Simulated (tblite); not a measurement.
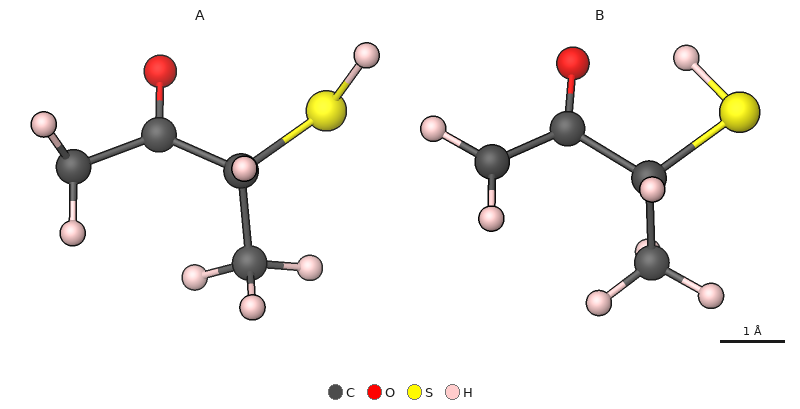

Two geometries of C$_{4}$H$_{7}$OS (multiplicity 2), drawn at one scale. One is the start of a relaxation, the other its converged end. The picture is a ball-and-stick view, seen face on.

Computed with GFN2-xTB geometry optimisation, gas phase in tblite 0.8.0. 

Which one is relaxed?

Answer. Structure B is the relaxed one. An H atom moves most after the best rigid fit: 1.63 Å. Largest moves by element: H 1.63 Å, S 0.52 Å, C 0.47 Å, O 0.35 Å. Among the contacts that change: C–C 1.481 → 1.391 Å, C–C 1.466 → 1.539 Å, C–H 1.106 → 1.075 Å, H–S 1.386 → 1.358 Å. Among the angles between lasting bonds that change: C–S–H 113.8° → 89.4°, C–C–C 126.7° → 115.8°, C–C–H 110.3° → 119.6°. Groups turn about C–S by about 115°, C–C by about 50°. Over 124 geometry steps the energy falls by 141.2 kJ/mol.

Run time: the GFN2-xTB geometry optimisation behind this (13 atoms in its input) took 0.53 s of wall time on one thread of Arm Neoverse V2, with a peak memory of 0.18 GiB. The host was shared with other jobs.
